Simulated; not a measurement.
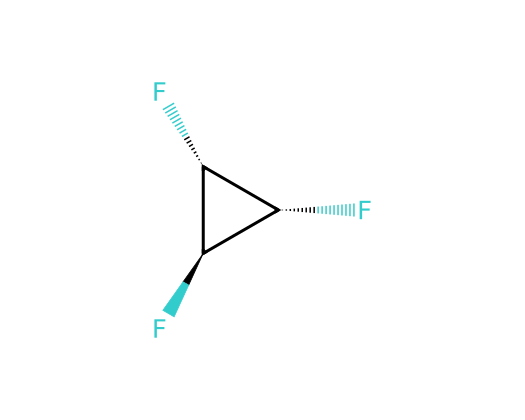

The drawing above gives the connectivity. The geometry was computed by an optimisation with PBE0-D4/def2-TZVP.

What does the molecule look like in three dimensions?

It has 9 atoms: 3 carbon, 3 hydrogen and 3 fluorine (C3H3F3). Its SMILES string is `F[C@H]1[C@H](F)[C@H]1F`. Independent rings (smallest set): 1 of 3 members. Among its groups: C–F bond. This geometry has Cs symmetry.

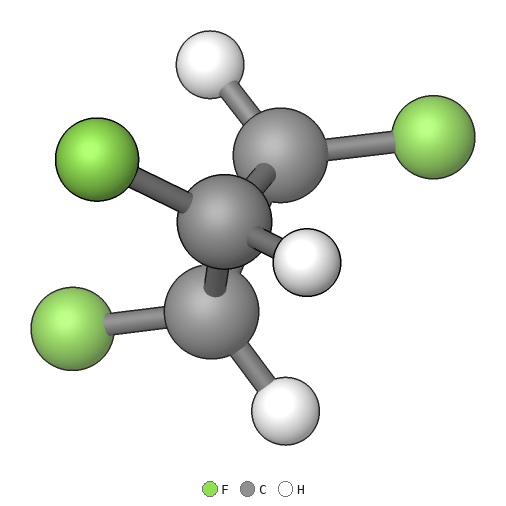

Timing: a run of the PBE0-D4/def2-TZVP relaxation behind this (9 atoms in its input) took 18 s on 4 threads of Arm Neoverse V1. The host was shared with other jobs. The program was a development build.
